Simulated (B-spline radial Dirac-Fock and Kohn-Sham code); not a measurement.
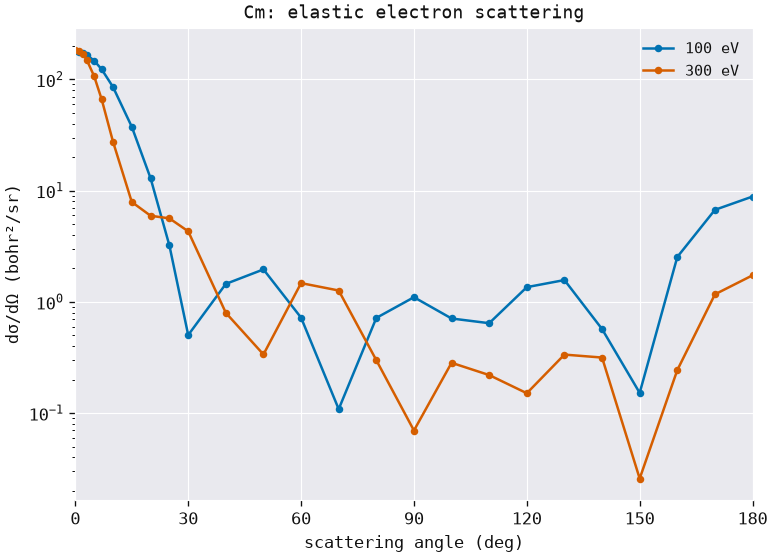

Differential cross section for elastic electron scattering against angle at 100 eV and 300 eV, computed at the marked angles. Species: neutral Cm. Level of theory: Dirac partial waves in the static Dirac–Fock field with Furness–McCarthy exchange, no polarisation or absorption; calculated with a B-spline radial code.

### Where are the minima at 100 eV?

Near 30° (0.50 bohr²/sr), 70° (0.11 bohr²/sr), 110° (0.64 bohr²/sr) and 150° (0.15 bohr²/sr), to the spacing of the grid. The model is rough under about 200 eV.

### By what factor does the cross section at 100 eV drop from 0° to 180°?

From 179 to 8.9 bohr²/sr, a factor of 20. The model is rough under about 200 eV.

### What does this calculation give for the integrated and first transport cross sections at 100 eV, and for the share scattered backwards?

36.9 and 15.1 bohr²; 20 % goes into the backward hemisphere.
